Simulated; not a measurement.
# ClFGe2H4O: molecular dynamics

Purpose: to follow the molecule's vibrations and see whether its bonds hold. The start is relaxed first. Runs: 150 steps of 0.25 fs at constant energy, with velocities drawn for 3000 K; 150 steps of 0.5 fs under a Nosé-Hoover thermostat at 300 K. SMILES of the start: [OH][Ge@]([F])([Cl])[GeH3].

Method: RKS PBE/def2-SVP.

### Step 1. Starting point

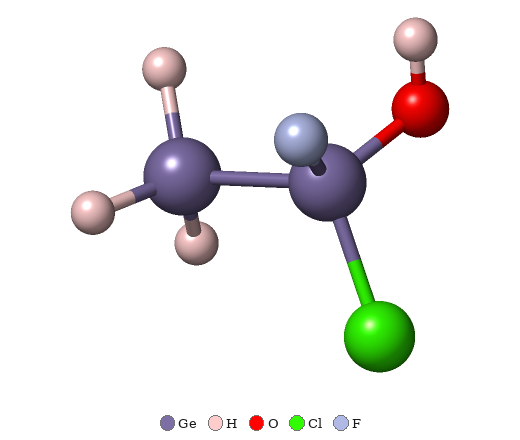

Start, viewed from a chosen angle; germanium purple, hydrogen pink, oxygen red, chlorine green, fluorine light blue.

Structure file:

```xyz
9

Ge    0.0000    0.0000    0.0000
Ge    0.0000    0.0000    2.4000
H    -1.3958   -0.4318    2.9174
H     1.0719   -0.9929    2.9174
H     0.3240    1.4247    2.9174
O     1.6691    0.0000   -0.5894
H     1.9855   -0.9521   -0.7061
Cl   -1.0456    1.8115   -0.7393
F    -0.7913   -1.3709   -0.5594
```

### Step 2. Relaxing the start

Contents of input.yaml:

```yaml
crystal:
  periodic: [false, false, false]
  atoms:
    - { symbol: Ge, position_ang: [0.0, 0.0, 0.0] }
    - { symbol: Ge, position_ang: [0.0, 0.0, 2.4] }
    - { symbol: H, position_ang: [-1.3958, -0.4318, 2.9174] }
    - { symbol: H, position_ang: [1.0719, -0.9929, 2.9174] }
    - { symbol: H, position_ang: [0.324, 1.4247, 2.9174] }
    - { symbol: O, position_ang: [1.6691, 0.0, -0.5894] }
    - { symbol: H, position_ang: [1.9855, -0.9521, -0.7061] }
    - { symbol: Cl, position_ang: [-1.0456, 1.8115, -0.7393] }
    - { symbol: F, position_ang: [-0.7913, -1.3709, -0.5594] }
basis:
  gaussian: { orbitals: def2-SVP }
hamiltonian:
  xc: pbe
relax:
  f_tol: 0.02
  max_steps: 40
```

Run with:

```bash
$ dft run input.yaml --threads 2 --pin off --max-ram 3072MiB --backend cpu --events-out ev --progress --plain --runs-dir out
```

What it wrote, cut to the lines that bear on the results:

```text
Warning: RAYON_NUM_THREADS=2 ignored (pool sized by the plan → 2); use --threads N
[...]
Functional definition: PBE
[...]
1420 factors; their error is unknown
[...]
mean field -130341.99533482 eV, -4789.9799795771 hartree, gradient 5.0e-5 eV, S^2 0.000000; 0 other end points of the search recorded, 0 dependent functions left out
[...]
reference -130341.99537161 eV, -4789.9799809291 hartree; 51, 51 occupied and 79, 79 virtual orbitals, 1420 factors
relax step   1: F+E_penalty+E_count = -130341.99533482 eV  Δ(F+E_penalty+E_count) = +0.000e0 eV  max|allowed force component| = 2.626e0 eV/Å  Δτ_max = 0.0000 Å  (28 SCF iters, accepted)
[...]
relax step   4: F+E_penalty+E_count = -130342.19695756 eV  Δ(F+E_penalty+E_count) = -4.616e-3 eV  max|allowed force component| = 1.864e-1 eV/Å  Δτ_max = 0.0262 Å  (26 SCF iters, accepted)
[...]
relax step   7: F+E_penalty+E_count = -130342.21507268 eV  Δ(F+E_penalty+E_count) = -7.013e-3 eV  max|allowed force component| = 3.833e-1 eV/Å  Δτ_max = 0.0583 Å  (25 SCF iters, accepted)
[...]
relax step  10: F+E_penalty+E_count = -130342.22268372 eV  Δ(F+E_penalty+E_count) = -2.170e-4 eV  max|allowed force component| = 7.819e-1 eV/Å  Δτ_max = 0.0109 Å  (27 SCF iters, accepted)
[...]
relax step  11: F+E_penalty+E_count = -130342.15106951 eV  Δ(F+E_penalty+E_count) = +7.161e-2 eV  max|allowed force component| = 2.133e0 eV/Å  Δτ_max = 0.1973 Å  (31 SCF iters, rejected (line search))
[...]
relax step  12: F+E_penalty+E_count = -130342.24498756 eV  Δ(F+E_penalty+E_count) = -2.230e-2 eV  max|allowed force component| = 1.072e-1 eV/Å  Δτ_max = 0.0984 Å  (29 SCF iters, accepted)
[...]
1420 factors; their error is unknown
mean field -130342.25504100 eV, -4789.9895236029 hartree, gradient 1.1e-5 eV, S^2 0.000000; 0 other end points of the search recorded, 0 dependent functions left out
[...]
reference -130342.25507794 eV, -4789.9895249606 hartree; 51, 51 occupied and 79, 79 virtual orbitals, 1420 factors
```

### Step 3. The output, continued: start relaxed

The log, continued, cut to the lines that bear on the results:

```text
relax step  13: F+E_penalty+E_count = -130342.25504100 eV  Δ(F+E_penalty+E_count) = -1.005e-2 eV  max|allowed force component| = 2.124e-1 eV/Å  Δτ_max = 0.1000 Å  (29 SCF iters, accepted)
[...]
relax step  15: F+E_penalty+E_count = -130342.26232082 eV  Δ(F+E_penalty+E_count) = -7.280e-3 eV  max|allowed force component| = 1.669e-1 eV/Å  Δτ_max = 0.0727 Å  (25 SCF iters, accepted)
[...]
relax step  17: F+E_penalty+E_count = -130342.27503251 eV  Δ(F+E_penalty+E_count) = -8.753e-3 eV  max|allowed force component| = 1.990e-1 eV/Å  Δτ_max = 0.1125 Å  (29 SCF iters, accepted)
[...]
relax step  19: F+E_penalty+E_count = -130342.27894628 eV  Δ(F+E_penalty+E_count) = -6.079e-4 eV  max|allowed force component| = 3.514e-1 eV/Å  Δτ_max = 0.0666 Å  (25 SCF iters, accepted)
[...]
Total energy: -130342.28136313 eV, -4789.9904909236 hartree
Atom 0 at     0.087010    -0.148954     0.124939 Å, force    -0.003393     0.002138    -0.003981 eV/Å
Atom 1 at    -0.034125     0.009704     2.547967 Å, force     0.001379    -0.000578     0.002727 eV/Å
Atom 2 at    -1.527298    -0.047485     2.941083 Å, force     0.000337    -0.000505    -0.000614 eV/Å
Atom 3 at     0.744088    -1.173601     3.167325 Å, force    -0.001534     0.001077    -0.001547 eV/Å
Atom 4 at     0.587125     1.361057     2.967639 Å, force     0.001438    -0.000395    -0.000847 eV/Å
Atom 5 at     1.781305    -0.192629    -0.425473 Å, force     0.005505    -0.001671     0.004325 eV/Å
Atom 6 at     1.839321    -0.174908    -1.401065 Å, force    -0.003292     0.001258    -0.000148 eV/Å
Atom 7 at    -0.967513     1.467756    -0.893531 Å, force    -0.000710    -0.001809    -0.000158 eV/Å
Atom 8 at    -0.692114    -1.612441    -0.470884 Å, force     0.000270     0.000485     0.000242 eV/Å
Dipole moment:     0.164392     0.088570     0.290026 e Å
```

Run time: 32 s. Hardware: 2 threads of Intel Xeon 6975P-C (Granite Rapids), shared host; peak memory 0.21 GiB.

Relaxation path:

```csv
step,energy from step 1 (eV),largest force component (eV/Å)
1,0.0000,2.6257
2,-0.1386,1.2279
3,-0.1970,0.3289
4,-0.2016,0.1864
5,-0.2058,0.0786
6,-0.2127,0.4137
7,-0.2197,0.3833
8,-0.2238,0.6322
9,-0.2271,0.7382
10,-0.2273,0.7819
11x,-0.1557,2.1331
12,-0.2497,0.1072
13,-0.2597,0.2124
14x,-0.2482,1.2452
15,-0.2670,0.1669
16,-0.2709,0.1824
17,-0.2797,0.1990
18,-0.2830,0.1281
19,-0.2836,0.3514
20,-0.2858,0.0457
21x,-0.2846,0.1109
22,-0.2860,0.0055
```

Step 1 is the start. 3 steps were tried and not accepted (11, 14, 21; marked x where the table lists them).

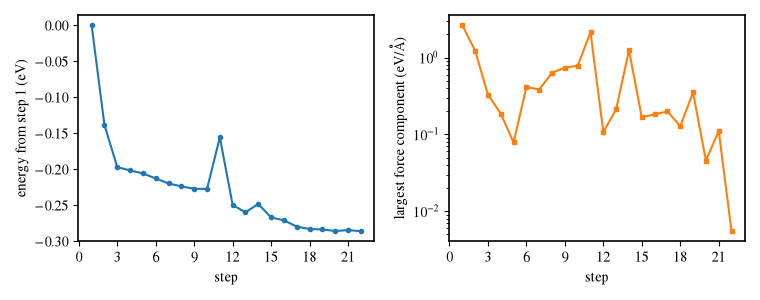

Energy and largest force along the relaxation.

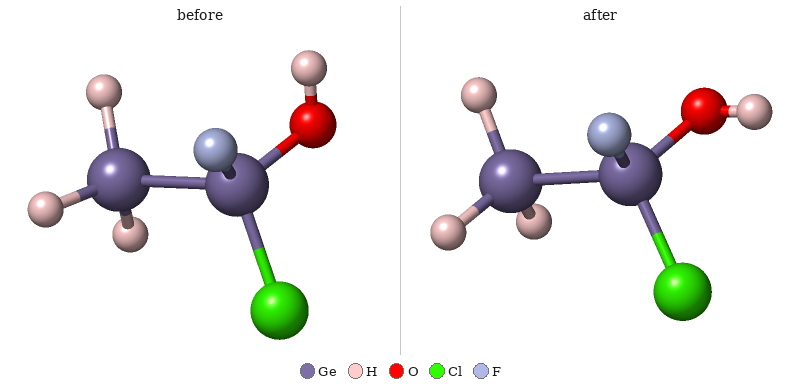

Before and after, at one scale.

After: Bond lengths: Ge1–Ge2 2.431 Å, Ge2–H3 1.545 Å, Ge2–H4 1.546 Å, Ge2–H5 1.545 Å, Ge1–O6 1.782 Å, O6–H7 0.977 Å, Ge1–Cl8 2.182 Å, Ge1–F9 1.762 Å. Angles: Ge1–Ge2–H3 107.4°, Ge1–Ge2–H4 108.9°, Ge1–Ge2–H5 107.9°, H3–Ge2–H4 110.9°, H3–Ge2–H5 110.6°, H4–Ge2–H5 111.0°, Ge2–Ge1–O6 110.9°, Ge2–Ge1–Cl8 113.1°, Ge2–Ge1–F9 111.7°, O6–Ge1–Cl8 109.5°, O6–Ge1–F9 107.2°, Cl8–Ge1–F9 104.1°, Ge1–O6–H7 111.4°.

### Step 4. Run 1

150 steps of 0.25 fs at constant energy, with velocities drawn for 3000 K, from the relaxed start. H is given a mass of 10 u.

Contents of input.yaml:

```yaml
crystal:
  periodic: [false, false, false]
  atoms:
    - { symbol: Ge, position_ang: [0.08701, -0.148954, 0.124939] }
    - { symbol: Ge, position_ang: [-0.034125, 0.009704, 2.547967] }
    - { symbol: H, position_ang: [-1.527298, -0.047485, 2.941083] }
    - { symbol: H, position_ang: [0.744088, -1.173601, 3.167325] }
    - { symbol: H, position_ang: [0.587125, 1.361057, 2.967639] }
    - { symbol: O, position_ang: [1.781305, -0.192629, -0.425473] }
    - { symbol: H, position_ang: [1.839321, -0.174908, -1.401065] }
    - { symbol: Cl, position_ang: [-0.967513, 1.467756, -0.893531] }
    - { symbol: F, position_ang: [-0.692114, -1.612441, -0.470884] }
basis:
  gaussian: { orbitals: def2-SVP }
hamiltonian:
  xc: pbe
md:
  timestep: 0.25
  n_steps: 150
  ensemble: nve
  temperature: 3000.0
  initial_velocities: maxwell_boltzmann
  seed: 528523
  masses: [{ species: H, mass: 10.0 }]
```

Run with:

```bash
$ dft run input.yaml --threads 2 --pin off --max-ram 3072MiB --backend cpu --events-out ev --progress --plain --runs-dir out
```

What it wrote, cut to the lines that bear on the results:

```text
Warning: RAYON_NUM_THREADS=2 ignored (pool sized by the plan → 2); use --threads N
[...]
[... 1 set-up line as earlier in the session ...]
[...]
1420 factors; their error is unknown
[...]
mean field -130342.28128795 eV, -4789.9904881606 hartree, gradient 6.2e-5 eV, S^2 0.000000; 0 other end points of the search recorded, 0 dependent functions left out
[...]
reference -130342.28132492 eV, -4789.9904895193 hartree; 51, 51 occupied and 79, 79 virtual orbitals, 1420 factors
md step     0: t =     0.00 fs  T =  3000.0 K  F+E_penalty+E_count = -130342.28128795 eV  E_kin = 2.714460 eV  conserved = -130339.56682797 eV  (28 SCF iters)
[...]
md step    19: t =     4.75 fs  T =  2768.2 K  F+E_penalty+E_count = -130342.07150367 eV  E_kin = 2.504718 eV  conserved = -130339.56678525 eV  (26 SCF iters)
[...]
md step    38: t =     9.50 fs  T =  2270.9 K  F+E_penalty+E_count = -130341.62148015 eV  E_kin = 2.054735 eV  conserved = -130339.56674534 eV  (27 SCF iters)
[...]
md step    57: t =    14.25 fs  T =  1739.8 K  F+E_penalty+E_count = -130341.14095020 eV  E_kin = 1.574214 eV  conserved = -130339.56673636 eV  (28 SCF iters)
[...]
md step    74: t =    18.50 fs  T =  1302.7 K  F+E_penalty+E_count = -130340.74544605 eV  E_kin = 1.178726 eV  conserved = -130339.56672052 eV  (28 SCF iters)
md step    75: t =    18.75 fs  T =  1279.7 K  F+E_penalty+E_count = -130340.72457339 eV  E_kin = 1.157854 eV  conserved = -130339.56671932 eV  (28 SCF iters)
```

### Step 5. The output, continued: dynamics from the start

The log, continued, cut to the lines that bear on the results:

```text
md step    76: t =    19.00 fs  T =  1257.0 K  F+E_penalty+E_count = -130340.70407837 eV  E_kin = 1.137360 eV  conserved = -130339.56671839 eV  (28 SCF iters)
[...]
md step    94: t =    23.50 fs  T =   936.6 K  F+E_penalty+E_count = -130340.41418276 eV  E_kin = 0.847473 eV  conserved = -130339.56671001 eV  (31 SCF iters)
[...]
md step   112: t =    28.00 fs  T =   797.2 K  F+E_penalty+E_count = -130340.28802572 eV  E_kin = 0.721312 eV  conserved = -130339.56671368 eV  (31 SCF iters)
[...]
md step   130: t =    32.50 fs  T =   823.0 K  F+E_penalty+E_count = -130340.31136125 eV  E_kin = 0.744636 eV  conserved = -130339.56672529 eV  (30 SCF iters)
[...]
md step   148: t =    37.00 fs  T =   945.2 K  F+E_penalty+E_count = -130340.42201314 eV  E_kin = 0.855259 eV  conserved = -130339.56675382 eV  (28 SCF iters)
[...]
Total energy: -130340.43433255 eV, -4789.9226138019 hartree
Atom 0 at     0.007395    -0.245802     0.103043 Å, force    -1.397147    -0.092346    -0.427125 eV/Å
Atom 1 at    -0.068750     0.209507     2.568207 Å, force     1.920156    -2.101107    -0.935595 eV/Å
Atom 2 at    -1.325407    -0.477976     3.150987 Å, force    -0.396628     1.170295     0.425942 eV/Å
Atom 3 at     0.590716    -1.204626     2.986982 Å, force     0.164352     0.152954    -0.309213 eV/Å
Atom 4 at     1.400043     0.908144     2.779535 Å, force    -1.620769     0.209124     0.296443 eV/Å
Atom 5 at     1.688416    -0.121357    -0.271276 Å, force     1.170501    -0.433521     0.615979 eV/Å
Atom 6 at     2.353279     0.158659    -0.916456 Å, force    -0.562357     0.019039    -0.411153 eV/Å
Atom 7 at    -1.008052     1.398074    -0.905641 Å, force    -0.168428     0.293563    -0.138666 eV/Å
Atom 8 at    -0.825465    -1.630286    -0.743435 Å, force     0.890321     0.781998     0.883387 eV/Å
Dipole moment:     0.389480     0.265783     0.547367 e Å
```

Wall time 3.3 min (2 threads of Intel Xeon 6975P-C (Granite Rapids), shared host); peak memory 0.2 GiB.

### Step 6. Frames and traces

One step in 6; energies are changes from step 0:

```
time (fs)  T (K)  potential energy change (meV/atom)  total energy change (meV/atom)
      0.0   3000                                 0.0                            0.00
      1.5   2975                                 2.6                            0.00
      3.0   2902                                 9.9                            0.00
      4.5   2790                                21.1                            0.00
      6.0   2650                                35.2                            0.01
      7.5   2493                                51.0                            0.01
      9.0   2327                                67.7                            0.01
     10.5   2158                                84.7                            0.01
     12.0   1989                               101.6                            0.01
     13.5   1822                               118.4                            0.01
     15.0   1658                               134.9                            0.01
     16.5   1500                               150.8                            0.01
     18.0   1350                               165.9                            0.01
     19.5   1213                               179.7                            0.01
     21.0   1093                               191.7                            0.01
     22.5    992                               201.9                            0.01
     24.0    912                               209.9                            0.01
     25.5    853                               215.9                            0.01
     27.0    813                               219.9                            0.01
     28.5    792                               222.0                            0.01
     30.0    790                               222.2                            0.01
     31.5    805                               220.7                            0.01
     33.0    834                               217.8                            0.01
     34.5    873                               213.8                            0.01
     36.0    917                               209.5                            0.01
     37.5    959                               205.2                            0.01
```

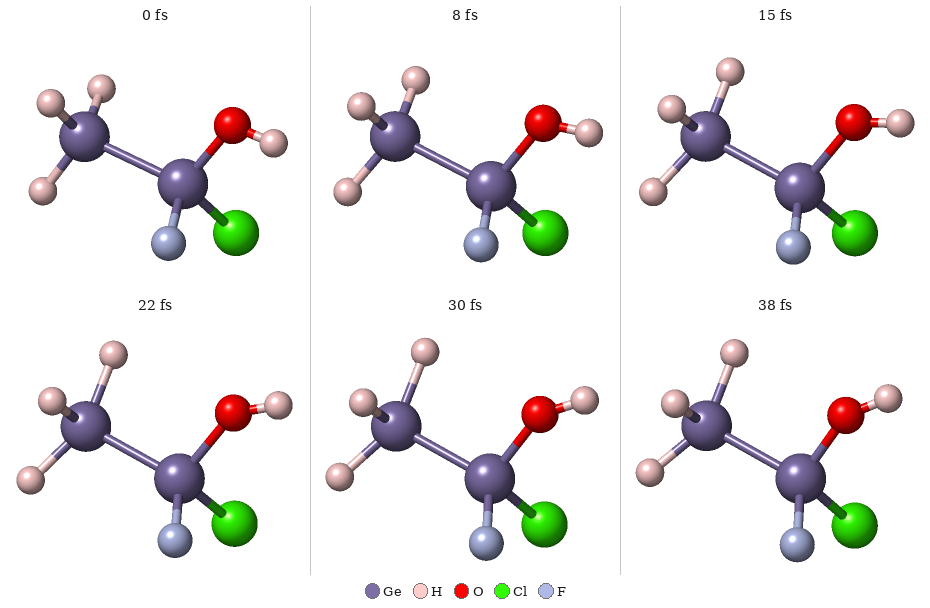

The system at six times, viewed from a chosen angle. Sticks join atoms within a bonding distance in each frame.

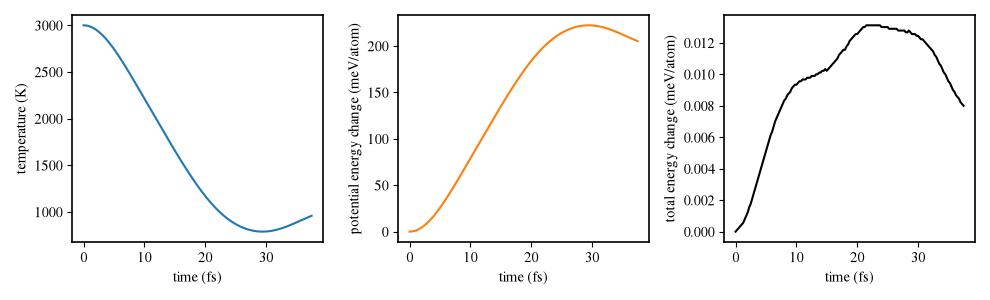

Traces against time; each panel has its own scale.

### Step 7. Positions and forces

Positions (Å) and forces (eV/Å):

```xyz
9
time_fs=4.8 T=2768 dE=0.2098
Ge    0.051   -0.167    0.131    1.792    0.588   -0.415
Ge   -0.042    0.050    2.553   -0.270   -1.015   -0.242
H    -1.522   -0.183    2.967    0.125    0.478    0.000
H     0.699   -1.154    3.149    0.211   -0.248    0.026
H     0.754    1.273    2.930   -0.040    0.699    0.216
O     1.811   -0.178   -0.419   -0.674    0.015   -0.558
H     1.988   -0.123   -1.409   -0.613   -0.069    1.282
Cl   -0.965    1.448   -0.890   -0.188    0.242   -0.113
F    -0.701   -1.591   -0.505   -0.344   -0.690   -0.197
9
time_fs=9.5 T=2271 dE=0.6598
Ge    0.020   -0.184    0.137    2.915    0.988   -0.653
Ge   -0.050    0.087    2.557   -0.326   -1.443   -0.271
H    -1.514   -0.309    2.994    0.312    0.931   -0.027
H     0.658   -1.140    3.131    0.372   -0.438    0.026
H     0.921    1.199    2.896   -0.303    0.779    0.254
O     1.832   -0.163   -0.420   -0.916    0.001   -0.389
H     2.124   -0.073   -1.391   -1.159   -0.154    1.591
Cl   -0.963    1.431   -0.888   -0.351    0.464   -0.211
F    -0.713   -1.577   -0.542   -0.545   -1.128   -0.321
9
time_fs=14.0 T=1767 dE=1.1156
Ge   -0.001   -0.197    0.140    3.353    0.956   -0.939
Ge   -0.059    0.118    2.560    0.073   -1.498   -0.172
H    -1.501   -0.409    3.018    0.419    1.278   -0.043
H     0.627   -1.135    3.115    0.446   -0.484   -0.018
H     1.071    1.144    2.870   -0.855    0.460    0.184
O     1.841   -0.149   -0.424   -1.157   -0.109    0.487
H     2.230   -0.028   -1.343   -1.340   -0.152    1.004
Cl   -0.964    1.416   -0.887   -0.461    0.619   -0.274
F    -0.730   -1.575   -0.580   -0.478   -1.069   -0.230
9
time_fs=18.8 T=1280 dE=1.5567
Ge   -0.014   -0.208    0.141    3.263    0.567   -1.308
Ge   -0.068    0.147    2.563    0.706   -1.560   -0.091
H    -1.478   -0.488    3.043    0.422    1.508   -0.031
H     0.603   -1.140    3.097    0.445   -0.384   -0.105
H     1.212    1.095    2.845   -1.469    0.120    0.124
O     1.835   -0.136   -0.422   -1.456   -0.290    1.401
H     2.314    0.016   -1.272   -1.222   -0.079    0.228
Cl   -0.967    1.405   -0.887   -0.516    0.700   -0.302
F    -0.754   -1.585   -0.622   -0.172   -0.582    0.083
9
time_fs=23.5 T=937 dE=1.8671
Ge   -0.018   -0.218    0.137    2.726    0.120   -1.545
Ge   -0.074    0.171    2.565    1.263   -1.715   -0.124
H    -1.445   -0.535    3.067    0.332    1.593    0.023
H     0.589   -1.154    3.077    0.392   -0.201   -0.202
H     1.322    1.049    2.824   -1.876   -0.058    0.119
O     1.809   -0.127   -0.403   -1.224   -0.346    1.346
H     2.371    0.058   -1.195   -1.321   -0.110    0.216
Cl   -0.973    1.397   -0.890   -0.506    0.690   -0.293
F    -0.779   -1.601   -0.663    0.216    0.028    0.460
9
time_fs=28.0 T=797 dE=1.9933
Ge   -0.013   -0.226    0.130    1.804   -0.150   -1.481
Ge   -0.078    0.189    2.567    1.645   -1.867   -0.282
H    -1.408   -0.547    3.091    0.170    1.549    0.116
H     0.584   -1.170    3.054    0.321   -0.031   -0.273
H     1.388    1.005    2.806   -2.035   -0.093    0.154
O     1.770   -0.122   -0.368   -0.339   -0.239    0.676
H     2.398    0.096   -1.116   -1.662   -0.261    0.610
Cl   -0.982    1.394   -0.893   -0.441    0.608   -0.257
F    -0.800   -1.617   -0.697    0.538    0.483    0.738
9
time_fs=32.8 T=828 dE=1.9651
Ge   -0.003   -0.236    0.118    0.357   -0.221   -1.074
Ge   -0.076    0.202    2.569    1.898   -1.981   -0.567
H    -1.366   -0.528    3.118   -0.082    1.394    0.258
H     0.585   -1.188    3.024    0.242    0.095   -0.312
H     1.415    0.957    2.790   -1.974   -0.013    0.216
O     1.725   -0.120   -0.322    0.699   -0.180    0.255
H     2.392    0.130   -1.021   -1.593   -0.309    0.537
Cl   -0.994    1.395   -0.899   -0.324    0.467   -0.201
F    -0.817   -1.628   -0.725    0.776    0.748    0.888
9
time_fs=37.5 T=959 dE=1.8470
Ge    0.007   -0.246    0.103   -1.397   -0.092   -0.427
Ge   -0.069    0.209    2.568    1.920   -2.101   -0.936
H    -1.325   -0.478    3.151   -0.397    1.170    0.426
H     0.591   -1.205    2.987    0.164    0.153   -0.309
H     1.400    0.908    2.780   -1.621    0.209    0.296
O     1.688   -0.121   -0.271    1.171   -0.433    0.616
H     2.353    0.159   -0.916   -0.562    0.019   -0.411
Cl   -1.008    1.398   -0.906   -0.168    0.294   -0.139
F    -0.826   -1.630   -0.743    0.890    0.782    0.883
```

Reading of run 1. The temperature starts at 3000 K and averages 912 K in the second half, where it ranges from 789 to 1280 K. The total energy strays from its start by at most 0.01 meV/atom, under 0.1 % of the mean kinetic energy, which is good for a step of 0.25 fs. The bonds all hold.

### Step 8. Run 2

150 steps of 0.5 fs under a Nosé-Hoover thermostat at 300 K, from the relaxed start.

Edit input.yaml of step 4 so:

```diff
@@ -17,8 +17,8 @@
 md:
-  timestep: 0.25
+  timestep: 0.5
   n_steps: 150
-  ensemble: nve
-  temperature: 3000.0
+  ensemble: nvt_nose_hoover
+  temperature: 300.0
   initial_velocities: maxwell_boltzmann
-  seed: 528523
-  masses: [{ species: H, mass: 10.0 }]
+  seed: 786922
+  nose_hoover: { tau: 3.0, chain_length: 1 }
```

Run with:

```bash
$ dft run input.yaml --threads 2 --pin off --max-ram 3072MiB --backend cpu --events-out ev --progress --plain --runs-dir out
```

What it wrote, cut to the lines that bear on the results:

```text
Warning: RAYON_NUM_THREADS=2 ignored (pool sized by the plan → 2); use --threads N
[...]
[... 1 set-up line as earlier in the session ...]
[...]
1420 factors; their error is unknown
[...]
mean field -130342.28128795 eV, -4789.9904881606 hartree, gradient 6.2e-5 eV, S^2 0.000000; 0 other end points of the search recorded, 0 dependent functions left out
[...]
reference -130342.28132492 eV, -4789.9904895193 hartree; 51, 51 occupied and 79, 79 virtual orbitals, 1420 factors
md step     0: t =     0.00 fs  T =   300.0 K  F+E_penalty+E_count = -130342.28128795 eV  E_kin = 0.271446 eV  conserved = -130342.00984195 eV  (28 SCF iters)
[...]
md step    19: t =     9.50 fs  T =   381.9 K  F+E_penalty+E_count = -130341.99560369 eV  E_kin = 0.345516 eV  conserved = -130342.00829250 eV  (27 SCF iters)
[...]
md step    38: t =    19.00 fs  T =   271.2 K  F+E_penalty+E_count = -130341.94829479 eV  E_kin = 0.245384 eV  conserved = -130342.00777974 eV  (27 SCF iters)
[...]
md step    57: t =    28.50 fs  T =   283.5 K  F+E_penalty+E_count = -130342.03221380 eV  E_kin = 0.256562 eV  conserved = -130342.00741159 eV  (27 SCF iters)
[...]
md step    74: t =    37.00 fs  T =   276.9 K  F+E_penalty+E_count = -130342.03057767 eV  E_kin = 0.250521 eV  conserved = -130342.00831988 eV  (27 SCF iters)
md step    75: t =    37.50 fs  T =   256.7 K  F+E_penalty+E_count = -130342.01353046 eV  E_kin = 0.232276 eV  conserved = -130342.00775356 eV  (27 SCF iters)
```

[end of part 1 of 2]
